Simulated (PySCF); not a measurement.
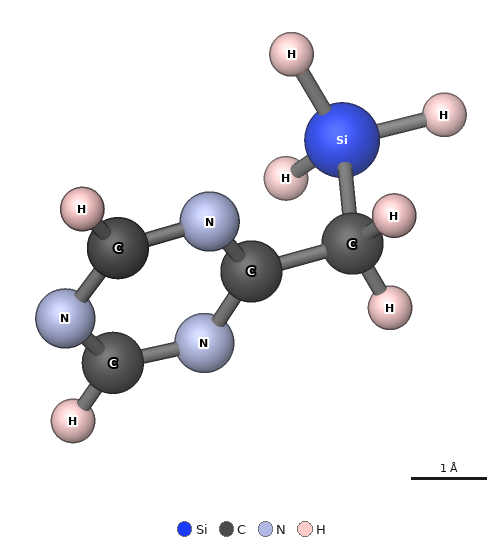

**Figure 1.** The structure (ball-and-stick view, seen at a tilt).

C4H7N3Si: spin–spin coupling calculation

The run: spin–spin coupling calculation of C4H7N3Si, SMILES [SiH3]Cc1ncncn1. Method and program: BLYP/6-31++G** indirect spin-spin coupling, non-relativistic, gas phase (PySCF 2.14.0).

The run did not end well. The geometry comes from this level: GFN2-xTB.

**Input file**
```
{"job": {"kind": "j", "xc": "BLYP", "basis": "6-31++G**", "scf": {"diis": false, "max_cycle": 78}}, "charge": 0, "multiplicity": 1}
Si    -2.348113     0.364161     0.104043
C     -0.955885    -0.073378    -1.145657
C      0.314154    -0.123300    -0.417347
N      0.684904    -1.283178     0.131656
C      1.816442    -1.257239     0.802475
N      2.590859    -0.196998     0.971706
C      2.131986     0.905140     0.399641
N      1.018489     1.004835    -0.293954
H     -3.592671     0.402242    -0.664542
H     -2.400100    -0.671917     1.133725
H     -2.057212     1.668783     0.695353
H     -0.911740     0.693586    -1.915087
H     -1.165634    -1.043240    -1.589963
H      2.144339    -2.185979     1.254237
H      2.725769     1.804472     0.511803
```

The first line tells a small driver script what to run in PySCF; the rest is the geometry in Å.

Run on 1 CPU thread, shared host.

Launched with:
```bash
OMP_NUM_THREADS=1 python <driver script> task.json out
```

**Log**
```
final grid: 127344 points
cycle   1  E = -610.1585228810  dE =  1.147e+00  |g| = 6.110e-01  |ddm| = 5.170e+00
cycle   2  E = -609.9737037344  dE =  1.848e-01  |g| = 1.068e+00  |ddm| = 4.959e+00
cycle   3  E = -609.3007420433  dE =  6.730e-01  |g| = 2.085e+00  |ddm| = 4.755e+00
cycle   4  E = -606.2801631556  dE =  3.021e+00  |g| = 3.687e+00  |ddm| = 1.500e+01
cycle   5  E = -598.1755359181  dE =  8.105e+00  |g| = 5.990e+00  |ddm| = 4.627e+01
cycle   6  E = -470.5030756038  dE =  1.277e+02  |g| = 1.165e+01  |ddm| = 2.992e+03
cycle   7  E = -395.6975567168  dE =  7.481e+01  |g| = 1.351e+01  |ddm| = 3.008e+03
cycle   8  E = -394.7156956793  dE =  9.819e-01  |g| = 1.279e+01  |ddm| = 5.766e+02
cycle   9  E = -362.2902268844  dE =  3.243e+01  |g| = 1.447e+01  |ddm| = 5.757e+02
cycle  10  E = -235.9127009489  dE =  1.264e+02  |g| = 1.381e+01  |ddm| = 5.219e+02
[... 58 cycles left out ...]
cycle  69  E = -234.2891730766  dE = -1.254e+01  |g| = 2.038e+01  |ddm| = 2.420e+02
cycle  70  E = -221.7535824749  dE =  1.254e+01  |g| = 1.573e+01  |ddm| = 2.420e+02
cycle  71  E = -234.2891730766  dE = -1.254e+01  |g| = 2.038e+01  |ddm| = 2.420e+02
cycle  72  E = -221.7535824749  dE =  1.254e+01  |g| = 1.573e+01  |ddm| = 2.420e+02
cycle  73  E = -234.2891730766  dE = -1.254e+01  |g| = 2.038e+01  |ddm| = 2.420e+02
cycle  74  E = -221.7535824749  dE =  1.254e+01  |g| = 1.573e+01  |ddm| = 2.420e+02
cycle  75  E = -234.2891730766  dE = -1.254e+01  |g| = 2.038e+01  |ddm| = 2.420e+02
cycle  76  E = -221.7535824749  dE =  1.254e+01  |g| = 1.573e+01  |ddm| = 2.420e+02
cycle  77  E = -234.2891730766  dE = -1.254e+01  |g| = 2.038e+01  |ddm| = 2.420e+02
cycle  78  E = -221.7535824749  dE =  1.254e+01  |g| = 1.573e+01  |ddm| = 2.420e+02
SCF not converged, last energy = -221.7535824749
```

**What the run reported**

```json
{"quantity": "outcome", "value": "not converged"}
{"quantity": "total energy", "value": "−221.753582 hartree"}
{"quantity": "HOMO", "value": "−106.51 eV"}
{"quantity": "LUMO", "value": "−100.39 eV"}
{"quantity": "dipole moment", "value": "579.09 D"}
{"quantity": "wall time", "value": "4 min"}
{"quantity": "peak memory", "value": "0.8 GiB"}
```

Some settings of this run were drawn to be unusual or wrong. The run did not converge. At least one of its steps failed, so the values that rest on that step are not results.

Hardware used: one thread of Intel Xeon at 2.7 GHz. The machine was shared with other jobs.
